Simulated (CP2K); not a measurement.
# PM6 run of B2NH4Cl (SMILES BNBCl)

What is the vertical electron affinity of B2NH4Cl at PM6? 

Program for the calculation: CP2K 2026.2.

3 further runs of the same task are left out: 3 set aside as unsound or not needed.

### 1 The system as given

B2NH4Cl has 8 atoms, charge 0, and is taken as a singlet. As SMILES, `BNBCl`. Geometry: relaxed at GFN2-xTB. This is one conformer, not always the lowest.

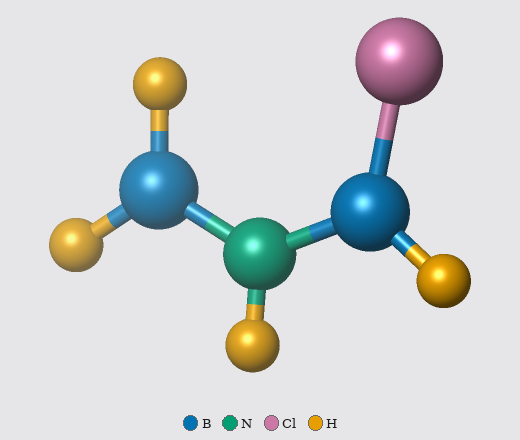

The structure, seen from a chosen angle (boron blue, nitrogen teal, chlorine pink, hydrogen amber).

### 2 Energy and gradient at PM6

molecule.xyz

```xyz
8

B      0.119760     1.186110    -0.529060
N     -0.027290     0.190150     0.463460
B     -0.107510    -1.219800     0.350540
Cl    -0.030010    -1.983590    -1.167180
H      0.193210     0.874390    -1.651160
H      0.164800     2.305620    -0.191760
H     -0.084540     0.530670     1.413790
H     -0.228410    -1.883540     1.311370
```

calc.py

```python
import numpy as np
from ase.io import read
from ase.calculators.cp2k import CP2K

atoms = read("molecule.xyz")
atoms.set_cell([16.4, 20.3, 19.1])
atoms.center()
template = """
&FORCE_EVAL
  METHOD QUICKSTEP
  &DFT
    CHARGE 0
    MULTIPLICITY 1
    &QS
      METHOD PM6
      EPS_DEFAULT 1.0E-10
      &SE
        &COULOMB
          CUTOFF [angstrom] 50
          RC_RANGE [angstrom] 0
        &END COULOMB
        &EXCHANGE
          CUTOFF [angstrom] 50
          RC_RANGE [angstrom] 0
        &END EXCHANGE
      &END SE
    &END QS
    &POISSON
      PERIODIC NONE
      POISSON_SOLVER ANALYTIC
    &END POISSON
    &SCF
      SCF_GUESS ATOMIC
      EPS_SCF 1.0E-06
      MAX_SCF 30
      &OT ON
        MINIMIZER DIIS
        PRECONDITIONER FULL_ALL
      &END OT
      &OUTER_SCF
        EPS_SCF 1.0E-06
        MAX_SCF 5
      &END OUTER_SCF
    &END SCF
    &PRINT
      &MOMENTS
        PERIODIC F
        REFERENCE COM
        MAX_MOMENT 1
      &END MOMENTS
      &MO_CUBES
        NLUMO 1
        NHOMO -1
        WRITE_CUBE F
      &END MO_CUBES
      &HIRSHFELD OFF
      &END HIRSHFELD
    &END PRINT
  &END DFT
  &SUBSYS
  &END SUBSYS
&END FORCE_EVAL
"""
calc = CP2K(command="cp2k.psmp -s", label="calc", inp=template, basis_set=None, basis_set_file=None, potential_file=None, pseudo_potential=None, xc=None, cutoff=None, max_scf=None, charge=None, uks=False,
            force_eval_method=None, print_level="LOW", poisson_solver=None, stress_tensor=False)
atoms.calc = calc
e = atoms.get_potential_energy()
f = atoms.get_forces()
print(f"energy = {e:.6f} eV")
print("forces (eV/angstrom):")
for s, v in zip(atoms.get_chemical_symbols(), f):
    print(f"{s:2s} {v[0]:10.5f} {v[1]:10.5f} {v[2]:10.5f}")
```

Launch:

```console
OMP_NUM_THREADS=1 python calc.py
```

Output:

```text
energy = -601.375692 eV
forces (eV/angstrom):
B    -0.02789   -0.53673   -0.05525
N    -0.02318    0.66635    0.78462
B    -0.01632    0.53881    0.63770
Cl    0.07936   -0.74896   -1.53868
H     0.04614   -0.11768   -0.65336
H     0.02224    0.55742    0.14978
H    -0.01439   -0.00010    0.17065
H    -0.06596   -0.35911    0.50455
```

calc.out:

```text
CP2K| version string:                                       CP2K version 2026.2
 CP2K| Input file name                                                  calc.inp

 GLOBAL| Basis set file name                                           BASIS_SET
 GLOBAL| Potential file name                                           POTENTIAL
 GLOBAL| Coordinate file name                                      __STD_INPUT__
 GLOBAL| Method name                                                        CP2K
 GLOBAL| Project name                                                       calc
 GLOBAL| Run type                                                   ENERGY_FORCE
 GLOBAL| FFT library                                                       FFTW3
 GLOBAL| Diagonalization library                                       ScaLAPACK
 GLOBAL| Global print level                                                  LOW
 GLOBAL| Total number of message passing processes                             1
 GLOBAL| Number of threads for this process                                    1
 GLOBAL| CPU model name                                 Intel(R) Xeon(R) 6975P-C

 GENERATE|  Preliminary Number of Bonds generated:                             0
 GENERATE|  Achieved consistency in connectivity generation.

 *** WARNING in qs_kind_types.F:2264 :: Information provided in the input ***
[... 5 lines left out ...]
 *** WARNING in qs_kind_types.F:2264 :: Information provided in the input ***
[... 71 lines left out ...]
  Step     Update method      Time    Convergence         Total energy    Change
[... 17 lines left out ...]
  Heat of formation [kcal/mol]:                               -57.41864601322691
[... 14 lines left out ...]
  Step     Update method      Time    Convergence         Total energy    Change
[... 14 lines left out ...]
  Total energy [eV]:                                         -601.37569154002449
[... 4 lines left out ...]
  outer SCF iter =    2 RMS gradient =   0.83E-06 energy =        -22.1001509776
[... 2 lines left out ...]
 SE_DIPOLE| Dipole type                                             non-periodic
[... 1 line left out ...]
 SE_DIPOLE| Moment [Debye]          0.12016964      -0.71009829      -1.99071433
[... 2 lines left out ...]
 *** WARNING in qs_scf_post_se.F:140 :: Printing of MO cube files not ***
[... 28 lines left out ...]
 -------------------------------------------------------------------------------
```

It took 1.7 s on 1 thread of Intel Xeon 6975P-C (Granite Rapids), shared host; peak memory 0.18 GiB.

### 3 The doublet anion

molecule.xyz is that of step 2.

job.py

```python
import numpy as np
from ase.io import read
from ase.calculators.cp2k import CP2K

atoms = read("molecule.xyz")
atoms.set_cell([16.4, 20.3, 19.1])
atoms.center()
inp = """
&FORCE_EVAL
    METHOD QUICKSTEP
    &DFT
        CHARGE -1
        MULTIPLICITY 2
        LSD T
        &QS
            METHOD PM6
            EPS_DEFAULT 1.0E-10
            &SE
                &COULOMB
                    CUTOFF [angstrom] 50
                    RC_RANGE [angstrom] 0
                &END COULOMB
                &EXCHANGE
                    CUTOFF [angstrom] 50
                    RC_RANGE [angstrom] 0
                &END EXCHANGE
            &END SE
        &END QS
        &POISSON
            PERIODIC NONE
            POISSON_SOLVER ANALYTIC
        &END POISSON
        &SCF
            SCF_GUESS ATOMIC
            EPS_SCF 1.0E-06
            MAX_SCF 150
            ADDED_MOS 4
            &DIAGONALIZATION
                ALGORITHM STANDARD
            &END DIAGONALIZATION
            &MIXING
                METHOD DIRECT_P_MIXING
                ALPHA 0.4
            &END MIXING
        &END SCF
        # extra output
        &PRINT
            &MOMENTS
                PERIODIC F
                REFERENCE COM
                MAX_MOMENT 1
            &END MOMENTS
            &MO ON
                ENERGIES T
                OCCUPATION_NUMBERS T
                NDIGITS 6
                &EACH
                    QS_SCF 0
                &END EACH
                ADD_LAST NUMERIC
            &END MO
            &HIRSHFELD OFF
            &END HIRSHFELD
        &END PRINT
    &END DFT
    &SUBSYS
    &END SUBSYS
&END FORCE_EVAL
"""
calculator = CP2K(command="cp2k.psmp -s", label="run", inp=inp, basis_set=None, basis_set_file=None, potential_file=None, pseudo_potential=None, xc=None, cutoff=None, max_scf=None, charge=None, uks=False,
            force_eval_method=None, print_level="LOW", poisson_solver=None, stress_tensor=False)
atoms.calc = calculator
e = atoms.get_potential_energy()
f = atoms.get_forces()
print(f"energy = {e:.6f} eV")
print("forces (eV/angstrom):")
for s, v in zip(atoms.get_chemical_symbols(), f):
    print(f"{s:2s} {v[0]:10.5f} {v[1]:10.5f} {v[2]:10.5f}")
```

Launch:

```console
OMP_NUM_THREADS=1 python job.py
```

Output:

```text
energy = -601.088447 eV
forces (eV/angstrom):
B    -0.18125   -1.52301    1.02339
N     0.08846    2.58399    0.89441
B    -0.00175   -0.59454   -0.36675
Cl    0.08506   -1.15315   -1.92697
H     0.04561   -0.11614   -0.64672
H     0.02896    0.61906    0.11907
H     0.02236    0.24534   -0.07480
H    -0.08745   -0.06155    0.97838
```

run.out:

```text
CP2K| version string:                                       CP2K version 2026.2
 CP2K| Input file name                                                   run.inp

 GLOBAL| Basis set file name                                           BASIS_SET
 GLOBAL| Potential file name                                           POTENTIAL
 GLOBAL| Coordinate file name                                      __STD_INPUT__
 GLOBAL| Method name                                                        CP2K
 GLOBAL| Project name                                                        run
 GLOBAL| Run type                                                   ENERGY_FORCE
 GLOBAL| FFT library                                                       FFTW3
 GLOBAL| Diagonalization library                                       ScaLAPACK
 GLOBAL| Global print level                                                  LOW
 GLOBAL| Total number of message passing processes                             1
 GLOBAL| Number of threads for this process                                    1
 GLOBAL| CPU model name                                 Intel(R) Xeon(R) 6975P-C

 GENERATE|  Preliminary Number of Bonds generated:                             0
 GENERATE|  Achieved consistency in connectivity generation.

[... 3 lines left out ...]
 *** WARNING in qs_kind_types.F:2264 :: Information provided in the input ***
[... 5 lines left out ...]
 *** WARNING in qs_kind_types.F:2264 :: Information provided in the input ***
[... 91 lines left out ...]
  *** SCF run converged in    25 steps ***
[... 9 lines left out ...]
  Heat of formation [kcal/mol]:                               -50.79581525187935
[... 26 lines left out ...]
 SE_DIPOLE| Moment [a.u.]          -0.00262783      -0.74482031      -0.53265086
[... 1 line left out ...]
 SE_DIPOLE| Derivative [a.u.]       0.00000000       0.00000000       0.00000000
[... 27 lines left out ...]
 -------------------------------------------------------------------------------
```

Run time: 1.6 s. Hardware: 1 thread of Intel Xeon 6975P-C (Granite Rapids), shared host; peak memory 0.18 GiB.

### 4 What came out

Level: PM6.

| quantity | value |
| --- | --- |
| singlet B2NH4Cl: total energy | -22.10015 Eh |
| singlet B2NH4Cl: dipole moment | 2.12 D |
| singlet B2NH4Cl: heat of formation | -57.4 kcal/mol |
| doublet anion: total energy | -22.08959 Eh |
| doublet anion: HOMO energy (highest over α and β) | -0.03 eV |
| doublet anion: LUMO energy (lowest over α and β) | 4.56 eV |
| doublet anion: heat of formation | -50.8 kcal/mol |
| vertical electron affinity (to the doublet anion) | -0.287 eV |

In words: The anion lies 0.29 eV (27.7 kJ/mol) above the neutral: the electron isn't bound at this level.
